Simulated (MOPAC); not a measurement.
## C₄H₁₀O₄SSi: energy and gradient calculation (part 2 of 2)

C₄H₁₀O₄SSi, SMILES CC(C(=O)C[SiH3])S(=O)(=O)O; PM6-DH2X, closed shell, dispersion DH2X, COSMO solvent dichloromethane (MOPAC 23.2.5). The geometry: force field.

**The program's output, continued**
```
  ATOM    CHEMICAL      BOND LENGTH      BOND ANGLE     TWIST ANGLE
 NUMBER    SYMBOL       (ANGSTROMS)      (DEGREES)       (DEGREES)
   (I)                     NA:I           NB:NA:I       NC:NB:NA:I       NA    NB    NC
     1       C          0.00000000       0.0000000       0.0000000        0     0     0
     2       C          1.52005600  *    0.0000000       0.0000000        1     0     0
     3       C          1.51044000  *  112.5335500  *    0.0000000        2     1     0
     4       O          1.23589300  *  119.2801700  * -121.5558300  *     3     2     1
     5       C          1.51456100  *  120.4775200  * -175.7840200  *     3     4     2
     6      Si          1.85375300  *  115.1550100  *  -51.1410400  *     5     3     4
     7       S          1.78028000  *  110.5448400  *  112.5200900  *     2     3     4
     8       O          1.44589500  *  109.2424500  * -161.0789700  *     7     2     3
     9       O          1.44398300  *  121.9475400  *  130.6368500  *     7     8     2
    10       O          1.61221000  *  107.9706600  * -122.1318300  *     7     9     8
    11       H          1.09472900  *  112.1030300  *  -67.6053800  *     1     2     3
    12       H          1.09514400  *  107.1897700  *  121.5986100  *     1    11     2
    13       H          1.09507400  *  107.7145100  *  116.1635200  *     1    11    12
    14       H          1.09732900  *  107.6082000  *   -2.2758300  *     2     3     4
    15       H          1.09620600  *  106.7584300  *   71.6111000  *     5     3     4
    16       H          1.09185200  *  105.7939600  * -117.2044600  *     5    15     3
    17       H          1.48449300  *  111.6597300  * -170.3940000  *     6     5    16
    18       H          1.48579900  *  107.1667400  * -119.6118100  *     6    17     5
    19       H          1.48396800  *  109.5049600  * -117.0226200  *     6    17    18
    20       H          0.98240500  *  108.6898400  *  124.7587600  *    10     7     9

                             CARTESIAN COORDINATES

   1    C        0.000000000     0.000000000     0.000000000
   2    C        1.520056000     0.000000000     0.000000000
   3    C        2.098893390     1.395125897     0.000000000
   4    O        2.851609777     1.737236254    -0.918591341
   5    C        1.682886131     2.390263475     1.063265811
   6   Si        3.075258471     3.314498443     1.865443582
   7    S        2.184036608    -0.951897941     1.349969237
   8    O        1.983862144    -2.359066869     1.084605067
   9    O        1.820188481    -0.353142684     2.612583029
  10    O        3.756542893    -0.689606264     1.109868953
  11    H       -0.411917250     0.386422474     0.937781122
  12    H       -0.386115633    -1.016735625    -0.128466986
  13    H       -0.390183642     0.618409503    -0.815176961
  14    H        1.865326766    -0.502638930    -0.912290052
  15    H        0.987536620     3.090548431     0.586026215
  16    H        1.108569202     1.886352523     1.843249533
  17    H        3.765724443     4.208919398     0.902641751
  18    H        2.532970774     4.172926977     2.950166208
  19    H        4.058639221     2.379237576     2.465785512
  20    H        4.200264170    -1.552999449     0.958927835

           Empirical Formula: C4 H10 O4 Si S  =    20 atoms

      MOLECULAR POINT GROUP   :   C1

                  EIGENVALUES
 -32.94151 -31.96777 -29.97719 -29.27137 -28.55737 -26.21628 -24.01517 -21.68786
 -19.77254 -18.42979 -18.02236 -17.30708 -16.86495 -16.11478 -15.65277 -15.28610
 -15.01323 -14.40224 -13.97818 -13.79781 -13.35014 -13.24110 -13.00407 -12.62685
 -12.48737 -12.02084 -11.75448 -11.41491 -11.34115 -10.88592  -0.51798   0.07756
   0.26739   1.03237   1.08542   1.45167   1.77740   1.97717   2.35880   2.67525
   2.84204   3.02517   3.21795   3.42197   3.99726   4.32482   4.59737   4.62648
   4.66197   5.03964   5.21728   5.34670   5.40785   6.13803   6.31464   8.17781
   8.31635   8.31929   8.77921   9.16506

              NET ATOMIC CHARGES AND DIPOLE CONTRIBUTIONS

  ATOM NO.   TYPE          CHARGE      No. of ELECS.   s-Pop       p-Pop       d-Pop
    1          C          -0.400858        4.4009     1.07598     3.32488
    2          C          -0.716702        4.7167     1.16135     3.55535
    3          C           0.686013        3.3140     1.10171     2.21228
    4          O          -0.570730        6.5707     1.86087     4.70986
    5          C          -0.797771        4.7978     1.10908     3.68870
    6         Si           0.271745        3.7283     1.20227     1.94972     0.57627
    7          S           2.517535        3.4825     1.19044     1.90595     0.38608
    8          O          -0.956487        6.9565     1.87706     5.07943
    9          O          -0.935372        6.9354     1.87708     5.05829
   10          O          -0.766801        6.7668     1.82295     4.94386
   11          H           0.171022        0.8290     0.82898
   12          H           0.174772        0.8252     0.82523
   13          H           0.178245        0.8218     0.82176
   14          H           0.250121        0.7499     0.74988
   15          H           0.251376        0.7486     0.74862
   16          H           0.237473        0.7625     0.76253
   17          H           0.003252        0.9967     0.99675
   18          H           0.012914        0.9871     0.98709
   19          H           0.003148        0.9969     0.99685
   20          H           0.387105        0.6129     0.61289
 DIPOLE           X         Y         Z       TOTAL
 POINT-CHG.    -1.498     1.201     0.090     1.922
 HYBRID        -0.913    -0.908    -1.174     1.743
 SUM           -2.412     0.293    -1.083     2.660

          ATOMIC ORBITAL ELECTRON POPULATIONS

     Atom    s        px        py        pz      x^2-y^2     xz        z^2       yz        xy
    1  C   1.07598   0.92306   1.20074   1.20108
    2  C   1.16135   1.13088   1.16315   1.26133
    3  C   1.10171   0.65851   0.80659   0.74718
    4  O   1.86087   1.43713   1.81193   1.46080
    5  C   1.10908   1.31280   1.20188   1.17401
    6 Si   1.20227   0.58922   0.67726   0.68323   0.02760   0.14112   0.03372   0.19629   0.17755
    7  S   1.19044   0.61666   0.63876   0.65052   0.09067   0.05697   0.07735   0.10631   0.05478
    8  O   1.87706   1.83094   1.42432   1.82417
    9  O   1.87708   1.80016   1.74927   1.50885
   10  O   1.82295   1.47777   1.53868   1.92740
   11  H   0.82898
   12  H   0.82523
   13  H   0.82176
   14  H   0.74988
   15  H   0.74862
   16  H   0.76253
   17  H   0.99675
   18  H   0.98709
   19  H   0.99685
   20  H   0.61289

           MULLIKEN POPULATION ANALYSIS

        MULLIKEN POPULATIONS AND CHARGES

      NO.  ATOM   POPULATION      CHARGE
        1    C     4.527069     -0.527069
        2    C     4.870057     -0.870057
        3    C     3.274892      0.725108
        4    O     6.593213     -0.593213
        5    C     5.045321     -1.045321
        6   Si     3.570771      0.429229
        7    S     3.331824      2.668176
        8    O     6.999430     -0.999430
        9    O     6.979001     -0.979001
       10    O     6.827372     -0.827372
       11    H     0.780150      0.219850
       12    H     0.776040      0.223960
       13    H     0.771344      0.228656
       14    H     0.680665      0.319335
       15    H     0.702524      0.297476
       16    H     0.716252      0.283748
       17    H     0.997473      0.002527
       18    H     0.982461      0.017539
       19    H     0.998307      0.001693
       20    H     0.575834      0.424166

 *                    *
 * JOB ENDED NORMALLY *
 *                    *

 TOTAL JOB TIME:             0.06 SECONDS

 == MOPAC DONE ==
```

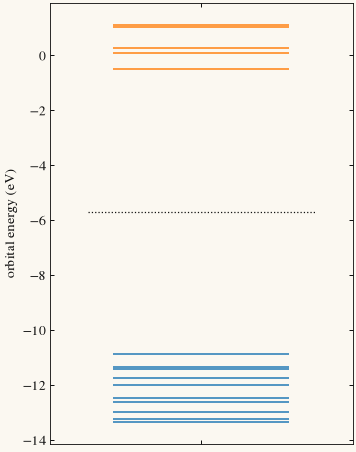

Fig. 1: Orbital energies near the frontier; the dotted line parts filled from empty levels, and levels within 0.02 eV of each other stand side by side. Highest filled −10.89 eV, lowest empty −0.52 eV, 10.37 eV apart.

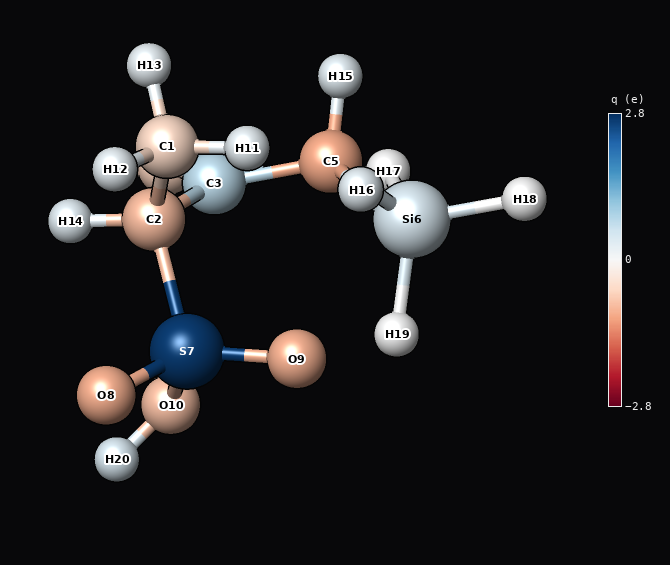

Fig. 2: Mulliken charges, as the colour of each atom (ball-and-stick view, seen at a tilt; atoms are numbered from 1 in the order of the input). By element: C −1.05 to +0.73, O −1.00 to −0.59, Si +0.43, S +2.67 and H 0.00 to +0.42 e.

The run was set up as follows.

**Input file (calc.mop)**
```
PM6-DH2X 1SCF GRADIENTS MULLIK EPS=8.93 AUX(PRECISION=9) THREADS=1
C4H10O4SSi charge 0
CC(C(=O)C[SiH3])S(=O)(=O)O
C
C 1 r2
C 2 r3 1 a3
O 3 r4 2 a4 1 d4
C 3 r5 4 a5 2 d5
Si 5 r6 3 a6 4 d6
S 2 r7 3 a7 4 d7
O 7 r8 2 a8 3 d8
O 7 r9 8 a9 2 d9
O 7 r10 9 a10 8 d10
H 1 r11 2 a11 3 d11
H 1 r12 11 a12 2 d12
H 1 r13 11 a13 12 d13
H 2 r14 3 a14 4 d14
H 5 r15 3 a15 4 d15
H 5 r16 15 a16 3 d16
H 6 r17 5 a17 16 d17
H 6 r18 17 a18 5 d18
H 6 r19 17 a19 18 d19
H 10 r20 7 a20 9 d20

r2 1.520056
r3 1.510440
a3 112.533550
r4 1.235893
a4 119.280170
d4 -121.555830
r5 1.514561
a5 120.477520
d5 -175.784020
r6 1.853753
a6 115.155010
d6 -51.141040
r7 1.780280
a7 110.544840
d7 112.520090
r8 1.445895
a8 109.242450
d8 -161.078970
r9 1.443983
a9 121.947540
d9 130.636850
r10 1.612210
a10 107.970660
d10 -122.131830
r11 1.094729
a11 112.103030
d11 -67.605380
r12 1.095144
a12 107.189770
d12 121.598610
r13 1.095074
a13 107.714510
d13 116.163520
r14 1.097329
a14 107.608200
d14 -2.275830
r15 1.096206
a15 106.758430
d15 71.611100
r16 1.091852
a16 105.793960
d16 -117.204460
r17 1.484493
a17 111.659730
d17 -170.394000
r18 1.485799
a18 107.166740
d18 -119.611810
r19 1.483968
a19 109.504960
d19 -117.022620
r20 0.982405
a20 108.689840
d20 124.758760
```

Command:
```bash
mopac calc.mop
```

**Summary**

```json
{"quantity": "outcome", "value": "converged"}
{"quantity": "heat of formation", "value": "−190.89 kcal/mol"}
{"quantity": "basis functions", "value": "60"}
{"quantity": "HOMO", "value": "−10.89 eV"}
{"quantity": "LUMO", "value": "−0.52 eV"}
{"quantity": "dipole moment", "value": "2.66 D"}
{"quantity": "hardware", "value": "1 thread of Arm Neoverse N1, 54 GiB of memory available, shared host"}
{"quantity": "peak memory", "value": "0.073 GiB"}
```

MOPAC's energies along a path are heats of formation.
